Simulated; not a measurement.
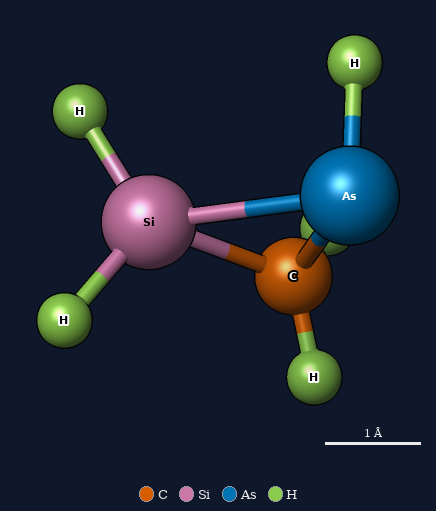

The structure as given in the input (ball-and-stick view, seen at a tilt).

## Geometry relaxation, with input and output: CH₅AsSi (charge +1)

The run: geometry relaxation of CH₅AsSi, charge +1, multiplicity 2. Method and program: wB97X-V/def2-SVP, UKS.

The geometry comes from this level: PBE0-D4/def2-TZVP.

The program's output
```
The last accepted step is kept in runs//last_step.txt (removed where the run ends without a failure and the disk answers)
Functional definition: wB97X-V
  name "wB97X-V"
  parameter omega = 0.3/bohr
  parameter cx = 0.167
  parameter cx1 = 0.603
  parameter cx2 = 1.194
  parameter css0 = 0.556
  parameter css1 = -0.257
  parameter cos0 = 1.219
  parameter cos1 = -1.850
  parameter b = 6.0
  parameter c = 0.01
  exchange = spin_sum(e_x_unif_sr(omega)*poly(b97_u_x, 1 - cx, cx1, cx2)) + cx*exact_x_sr(omega) + exact_x_lr(omega)
  correlation = spin_sum(e_c_pw_same_spin*poly(b97_u_same, css0, css1))
      + integral(e_c_pw_opposite_spin*poly(b97_u_opposite, cos0, cos1)) + vv10(b, c)
938 factors; integrals over basis functions are off by at most 3.7e-4 eV
313 factors; integrals over basis functions are off by at most 4.2e-7 eV
mean field evaluation 1: about -69803.8492 eV, gradient 3.4e1 eV
mean field evaluation 2: about -69803.5064 eV, gradient 3.3e1 eV
mean field evaluation 4: about -69809.6917 eV, gradient 1.6e0 eV
mean field evaluation 8: about -69809.7111 eV, gradient 1.4e-1 eV
mean field evaluation 16: about -69809.7135 eV, gradient 1.2e-2 eV
mean field evaluation 32: about -69809.5528 eV, gradient 1.3e0 eV
mean field -69809.71357564 eV, -2565.4596551814 hartree, gradient 1.2e-5 eV, S^2 0.756913; 2 other end points of the search recorded, 0 dependent functions left out
the calculation of the forces begins
reference -69809.71357417 eV, -2565.4596551275 hartree; 29, 28 occupied and 60, 61 virtual orbitals, 938 factors
relax step   1: F+E_penalty+E_count = -69809.71357564 eV  Δ(F+E_penalty+E_count) = +0.000e0 eV  max|allowed force component| = 2.784e0 eV/Å  Δτ_max = 0.0000 Å  (72 SCF iters, accepted)
these checks for a lower state are left out or cut short: starts, cluster_reference, orbital_swaps, neighbouring_geometries, increment
938 factors; integrals over basis functions are off by at most 3.5e-4 eV
313 factors; integrals over basis functions are off by at most 4.5e-7 eV
mean field -69810.17214565 eV, -2565.4765073185 hartree, gradient 2.1e-5 eV, S^2 0.757517; 0 other end points of the search recorded, 0 dependent functions left out
[... from here on the field's lines of each further geometry are left out, up to the last ...]
relax step   2: F+E_penalty+E_count = -69810.17214565 eV  Δ(F+E_penalty+E_count) = -4.586e-1 eV  max|allowed force component| = 4.984e-1 eV/Å  Δτ_max = 0.1949 Å  (43 SCF iters, accepted)
relax step   3: F+E_penalty+E_count = -69810.22719132 eV  Δ(F+E_penalty+E_count) = -5.505e-2 eV  max|allowed force component| = 3.579e-1 eV/Å  Δτ_max = 0.1073 Å  (43 SCF iters, accepted)
relax step   4: F+E_penalty+E_count = -69810.22345743 eV  Δ(F+E_penalty+E_count) = +3.734e-3 eV  max|allowed force component| = 6.611e-1 eV/Å  Δτ_max = 0.0773 Å  (40 SCF iters, rejected (line search))
relax step   5: F+E_penalty+E_count = -69810.24576722 eV  Δ(F+E_penalty+E_count) = -1.858e-2 eV  max|allowed force component| = 2.036e-1 eV/Å  Δτ_max = 0.0374 Å  (40 SCF iters, accepted)
relax step   6: F+E_penalty+E_count = -69810.25118172 eV  Δ(F+E_penalty+E_count) = -5.415e-3 eV  max|allowed force component| = 7.398e-2 eV/Å  Δτ_max = 0.0998 Å  (41 SCF iters, accepted)
relax step   7: F+E_penalty+E_count = -69810.25480637 eV  Δ(F+E_penalty+E_count) = -3.625e-3 eV  max|allowed force component| = 3.754e-2 eV/Å  Δτ_max = 0.0463 Å  (34 SCF iters, accepted)
relax step   8: F+E_penalty+E_count = -69810.25555219 eV  Δ(F+E_penalty+E_count) = -7.458e-4 eV  max|allowed force component| = 7.231e-2 eV/Å  Δτ_max = 0.0559 Å  (40 SCF iters, accepted)
relax step   9: F+E_penalty+E_count = -69810.25686903 eV  Δ(F+E_penalty+E_count) = -1.317e-3 eV  max|allowed force component| = 5.451e-2 eV/Å  Δτ_max = 0.0327 Å  (37 SCF iters, accepted)
relax step  10: F+E_penalty+E_count = -69810.25708627 eV  Δ(F+E_penalty+E_count) = -2.172e-4 eV  max|allowed force component| = 1.776e-2 eV/Å  Δτ_max = 0.0117 Å  (34 SCF iters, accepted)
relax step  11: F+E_penalty+E_count = -69810.25688363 eV  Δ(F+E_penalty+E_count) = +2.026e-4 eV  max|allowed force component| = 8.264e-2 eV/Å  Δτ_max = 0.0104 Å  (34 SCF iters, rejected (line search))
relax step  12: F+E_penalty+E_count = -69810.25722566 eV  Δ(F+E_penalty+E_count) = -1.394e-4 eV  max|allowed force component| = 1.049e-2 eV/Å  Δτ_max = 0.0052 Å  (35 SCF iters, accepted)
the calculation of the forces begins
reference -69810.25724100 eV, -2565.4796345149 hartree; 29, 28 occupied and 60, 61 virtual orbitals, 938 factors
relax step  13: F+E_penalty+E_count = -69810.25724247 eV  Δ(F+E_penalty+E_count) = -1.681e-5 eV  max|allowed force component| = 4.521e-3 eV/Å  Δτ_max = 0.0035 Å  (34 SCF iters, accepted)
938 factors; integrals over basis functions are off by at most 3.3e-4 eV
313 factors; integrals over basis functions are off by at most 4.4e-7 eV
mean field evaluation 128: about -69810.2572 eV, gradient 3.6e-4 eV
```

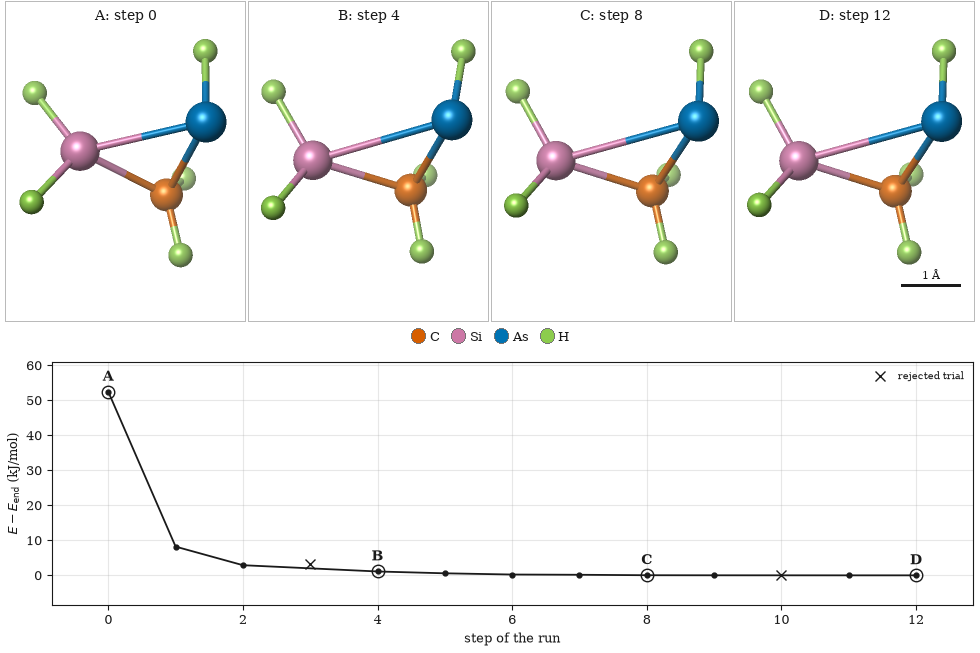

Frames of the relaxation (ball-and-stick view, seen at a tilt) above the curves, on which the letters mark them (the first geometry is step 0 here and step 1 in the log).

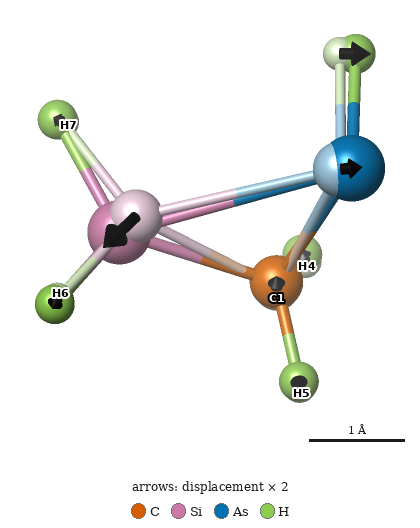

Start (faint) and end (solid) with the displacements as black arrows, magnified 2 times (ball-and-stick view, seen at a tilt). The two geometries are laid on each other by the best rigid fit. The energy falls by 52.5 kJ/mol in 12 geometry steps. Largest force component: 2.8 eV/Å at the start, 0.0045 eV/Å at the end. The line search rejected the trial steps at points 3, 10 (counted from 0) and went back. The atom that moves furthest after the best rigid fit is Si2 (0.29 Å). By element the largest moves are Si 0.29 Å, H 0.17 Å, As 0.12 Å, C 0.08 Å. Among the contacts that change: Si2–As3 2.317 → 2.667 Å, C1–As3 2.046 → 2.003 Å, C1–H4 1.084 → 1.100 Å, C1–H5 1.086 → 1.102 Å. Among the angles that change: Si2–C1–As3 72.9° → 88.2°, As3–Si2–H7 119.8° → 108.9°, As3–Si2–H6 118.8° → 109.3°. (Atoms are counted from 1 in the order of the input.)

```
mean field -69810.25724247 eV, -2565.4796345687 hartree, gradient 1.3e-5 eV, S^2 0.755364; 1 other end points of the search recorded, 0 dependent functions left out
the calculation of the forces begins
reference -69810.25724100 eV, -2565.4796345149 hartree; 29, 28 occupied and 60, 61 virtual orbitals, 938 factors
Total energy: -69810.25724100 eV, -2565.4796345149 hartree
Atom 0 at    -0.730607    -0.014978    -0.510448 Å, force     0.004521     0.001641    -0.002809 eV/Å
Atom 1 at     0.732519     0.878189     0.122150 Å, force    -0.001188     0.000286    -0.002090 eV/Å
Atom 2 at    -0.608889    -1.215022     1.088656 Å, force     0.000518    -0.004390    -0.000126 eV/Å
Atom 3 at    -0.602874    -0.547800    -1.464361 Å, force    -0.000453    -0.000530     0.001262 eV/Å
Atom 4 at    -1.659950     0.573687    -0.450822 Å, force    -0.001734     0.000764     0.000953 eV/Å
Atom 5 at     0.557782     2.029334     1.027480 Å, force     0.000390    -0.001095     0.000609 eV/Å
Atom 6 at     2.089606     0.441137    -0.257097 Å, force    -0.000152     0.000707    -0.000017 eV/Å
Atom 7 at     0.314414    -2.201647     0.388742 Å, force    -0.001901     0.002618     0.002218 eV/Å
Dipole moment:     0.374241     0.547657    -0.431513 e Å
```

Trajectory as extended XYZ (Å, eV, eV/Å), 13 frames, from step=1 to step=13
```
8
Properties=species:S:1:pos:R:3:forces:R:3 step=1 energy=-69809.71358
C    -0.7703    0.0179   -0.5760   -0.2689  -1.6243   1.3497
Si    0.7078    0.6631    0.3157    1.2975   2.7840  -1.0387
As   -0.5381   -1.1227    1.1072   -0.7054  -0.7405  -0.6426
H    -0.6672   -0.5240   -1.5093    0.3273  -0.2333  -0.4626
H    -1.6907    0.5918   -0.5223   -0.2884   0.5942   0.2247
H     0.5813    1.9739    0.9905   -0.0917  -0.1999   0.2340
H     2.0408    0.4223   -0.2771    0.0328  -0.3956   0.2696
H     0.4284   -2.0794    0.4156   -0.3032  -0.1846   0.0658
8
Properties=species:S:1:pos:R:3:forces:R:3 step=2 energy=-69810.17215
C    -0.7778   -0.0303   -0.5353    0.3168  -0.2305   0.2789
Si    0.7165    0.8248    0.2073    0.4984   0.4666  -0.4515
As   -0.5011   -1.1342    1.0725   -0.2369  -0.4191   0.0666
H    -0.6454   -0.5415   -1.4964    0.0788   0.0297  -0.1055
H    -1.6832    0.5913   -0.4867   -0.0746   0.0715   0.1310
H     0.5542    2.0513    1.0268   -0.0173  -0.1723  -0.1042
H     2.0805    0.3850   -0.2322   -0.3736   0.1440   0.1802
H     0.3484   -2.2036    0.3882   -0.1917   0.1101   0.0045
8
Properties=species:S:1:pos:R:3:forces:R:3 step=3 energy=-69810.22719
C    -0.7476   -0.0558   -0.5106    0.2239   0.3579   0.0203
Si    0.7337    0.8657    0.1724   -0.0563  -0.0397  -0.2664
As   -0.5195   -1.1609    1.0890   -0.0405  -0.3108   0.0668
H    -0.6056   -0.5299   -1.4933   -0.0330  -0.0551   0.0651
H    -1.6618    0.5573   -0.4372    0.0261   0.0348  -0.0214
H     0.5433    2.0767    0.9952   -0.0165  -0.0562  -0.0001
H     2.0944    0.4341   -0.2254   -0.1039   0.0600   0.0497
H     0.2550   -2.2442    0.3542    0.0003   0.0091   0.0860
8
Properties=species:S:1:pos:R:3:forces:R:3 step=4 energy=-69810.22346 accepted=F
C    -0.7380   -0.0578   -0.5074    0.5155   0.0918   0.0739
Si    0.7163    0.8665    0.1385    0.4057   0.1137   0.0486
As   -0.5455   -1.1858    1.0821   -0.0515  -0.2542   0.2483
H    -0.6027   -0.5313   -1.4803   -0.1001  -0.1662  -0.2710
H    -1.5998    0.5939   -0.4092   -0.6611   0.2186  -0.0789
H     0.5177    2.0620    0.9844   -0.0339  -0.0664  -0.0295
H     2.0899    0.4587   -0.2315   -0.0760   0.0276   0.0115
H     0.2541   -2.2634    0.3676    0.0016   0.0350  -0.0030
8
Properties=species:S:1:pos:R:3:forces:R:3 step=5 energy=-69810.24577
C    -0.7330   -0.0446   -0.5068    0.2036   0.1973  -0.0459
Si    0.7366    0.8751    0.1427   -0.0903  -0.0278  -0.0776
As   -0.5439   -1.1890    1.0855   -0.0617  -0.1145   0.1847
H    -0.6098   -0.5395   -1.4801   -0.0368  -0.0238  -0.0078
H    -1.6360    0.5809   -0.4257   -0.0759  -0.0212  -0.0306
H     0.5278    2.0622    0.9917   -0.0014  -0.0123   0.0235
H     2.1015    0.4646   -0.2304    0.0371  -0.0122  -0.0155
H     0.2489   -2.2667    0.3674    0.0254   0.0145  -0.0307
8
Properties=species:S:1:pos:R:3:forces:R:3 step=6 energy=-69810.25118
C    -0.7121   -0.0288   -0.5173    0.0079   0.0605  -0.0181
Si    0.7441    0.8854    0.1150    0.0182   0.0171   0.0351
As   -0.5855   -1.1834    1.1077   -0.0088  -0.0333   0.0115
H    -0.5897   -0.5589   -1.4740   -0.0118  -0.0019   0.0492
H    -1.6351    0.5719   -0.4545   -0.0012  -0.0198  -0.0205
H     0.5295    1.9964    1.0668    0.0412  -0.0266  -0.0734
H     2.1137    0.5198   -0.3080   -0.0740   0.0011   0.0440
H     0.2271   -2.2596    0.4086    0.0285   0.0030  -0.0278
8
Properties=species:S:1:pos:R:3:forces:R:3 step=7 energy=-69810.25481
C    -0.7175   -0.0263   -0.5120    0.0107   0.0374  -0.0066
Si    0.7398    0.8841    0.1210   -0.0030   0.0231   0.0132
As   -0.5779   -1.1949    1.1005   -0.0191  -0.0299   0.0375
H    -0.5990   -0.5569   -1.4674   -0.0001  -0.0031  -0.0036
H    -1.6397    0.5736   -0.4458   -0.0221  -0.0098  -0.0105
H     0.5352    2.0251    1.0347    0.0131  -0.0124  -0.0194
H     2.1067    0.4922   -0.2715   -0.0010  -0.0174   0.0032
H     0.2445   -2.2539    0.3849    0.0214   0.0121  -0.0137
8
Properties=species:S:1:pos:R:3:forces:R:3 step=8 energy=-69810.25555
C    -0.7232   -0.0203   -0.5122   -0.0326   0.0723   0.0181
Si    0.7355    0.8883    0.1134   -0.0365  -0.0476   0.0609
As   -0.5897   -1.2115    1.0902   -0.0252   0.0264   0.0283
H    -0.6118   -0.5405   -1.4739    0.0192  -0.0435  -0.0081
H    -1.6512    0.5702   -0.4356    0.0109  -0.0065  -0.0178
H     0.5450    2.0393    1.0171    0.0127  -0.0054  -0.0194
H     2.0969    0.4467   -0.2406    0.0197   0.0139  -0.0267
H     0.2905   -2.2294    0.3858    0.0320  -0.0096  -0.0353
8
Properties=species:S:1:pos:R:3:forces:R:3 step=9 energy=-69810.25687
C    -0.7279   -0.0182   -0.5106   -0.0545   0.0310   0.0304
Si    0.7332    0.8756    0.1243    0.0191   0.0199  -0.0133
As   -0.6045   -1.2164    1.0910    0.0059   0.0057  -0.0356
H    -0.6109   -0.5477   -1.4672    0.0227  -0.0189  -0.0029
H    -1.6536    0.5767   -0.4454    0.0059  -0.0137   0.0006
H     0.5518    2.0348    1.0185    0.0014  -0.0121   0.0045
H     2.0931    0.4421   -0.2488    0.0005  -0.0033   0.0021
H     0.3108   -2.2041    0.3825   -0.0009  -0.0086   0.0142
8
Properties=species:S:1:pos:R:3:forces:R:3 step=10 energy=-69810.25709
C    -0.7297   -0.0149   -0.5121   -0.0119   0.0002   0.0023
Si    0.7333    0.8782    0.1228    0.0148   0.0002  -0.0178
As   -0.6048   -1.2126    1.0881   -0.0049  -0.0140   0.0149
H    -0.6082   -0.5507   -1.4651    0.0167   0.0106  -0.0038
H    -1.6583    0.5758   -0.4510    0.0118  -0.0111   0.0068
H     0.5556    2.0292    1.0280   -0.0019  -0.0044  -0.0022
H     2.0928    0.4452   -0.2554   -0.0155   0.0013   0.0029
H     0.3113   -2.2073    0.3891   -0.0092   0.0172  -0.0032
8
Properties=species:S:1:pos:R:3:forces:R:3 step=11 energy=-69810.25688 accepted=F
C    -0.7289   -0.0128   -0.5104    0.0117  -0.0161   0.0084
Si    0.7344    0.8806    0.1253   -0.0826   0.0016  -0.0174
As   -0.6039   -1.2112    1.0906    0.0033  -0.0124  -0.0107
H    -0.5987   -0.5473   -1.4629    0.0092  -0.0017  -0.0015
H    -1.6634    0.5675   -0.4542    0.0059   0.0267   0.0130
H     0.5583    2.0322    1.0303    0.0120  -0.0081  -0.0021
H     2.0859    0.4393   -0.2606    0.0452   0.0001   0.0007
H     0.3082   -2.2054    0.3862   -0.0047   0.0100   0.0096
8
Properties=species:S:1:pos:R:3:forces:R:3 step=12 energy=-69810.25723
C    -0.7302   -0.0156   -0.5106    0.0023   0.0039  -0.0060
Si    0.7328    0.8782    0.1219    0.0046   0.0040   0.0005
As   -0.6070   -1.2138    1.0890    0.0007  -0.0105   0.0032
H    -0.6037   -0.5480   -1.4649    0.0004  -0.0012   0.0021
H    -1.6592    0.5736   -0.4497   -0.0009   0.0015  -0.0008
H     0.5564    2.0296    1.0267    0.0009  -0.0022  -0.0008
H     2.0911    0.4426   -0.2559   -0.0059   0.0008  -0.0008
H     0.3118   -2.2038    0.3879   -0.0021   0.0037   0.0026
8
Properties=species:S:1:pos:R:3:forces:R:3 step=13 energy=-69810.25724
C    -0.7306   -0.0150   -0.5104    0.0045   0.0016  -0.0028
Si    0.7325    0.8782    0.1221   -0.0012   0.0003  -0.0021
As   -0.6089   -1.2150    1.0887    0.0005  -0.0044  -0.0001
H    -0.6029   -0.5478   -1.4644   -0.0005  -0.0005   0.0013
H    -1.6600    0.5737   -0.4508   -0.0017   0.0008   0.0010
H     0.5578    2.0293    1.0275    0.0004  -0.0011   0.0006
H     2.0896    0.4411   -0.2571   -0.0002   0.0007   0.0000
H     0.3144   -2.2016    0.3887   -0.0019   0.0026   0.0022
```

This output came from the following input.

The input
```yaml
crystal:
  periodic: [false, false, false]
  atoms:
    - {symbol: C, position_ang: [-0.770300, 0.017900, -0.576000]}
    - {symbol: Si, position_ang: [0.707800, 0.663100, 0.315700]}
    - {symbol: As, position_ang: [-0.538100, -1.122700, 1.107200]}
    - {symbol: H, position_ang: [-0.667200, -0.524000, -1.509300]}
    - {symbol: H, position_ang: [-1.690700, 0.591800, -0.522300]}
    - {symbol: H, position_ang: [0.581300, 1.973900, 0.990500]}
    - {symbol: H, position_ang: [2.040800, 0.422300, -0.277100]}
    - {symbol: H, position_ang: [0.428400, -2.079400, 0.415600]}
basis:
  gaussian:
    orbitals: def2-SVP
relax: {}
total_charge: 1
hamiltonian:
  xc: {name: wB97X-V}
magnetization:
  spin_polarized: true
  initial_magnetization: 1
```

Command:
```bash
dft run job.yaml --threads 1 --pin off --max-ram 3480MiB --events-out events.jsonl --progress --plain --runs-dir runs
```

Key numbers

| quantity | value |
| --- | --- |
| outcome | converged |
| total energy | −2565.479635 hartree |
| basis functions | 89 |
| largest force | 0.006 eV/Å |
| ⟨S²⟩ | 0.755 |
| SCF solution under orbital rotations | stable |
| hardware | 1 thread of Arm Neoverse V2, 112 GiB of memory available, shared host |
| wall time | 4.2 min |
| peak memory | 0.41 GiB |
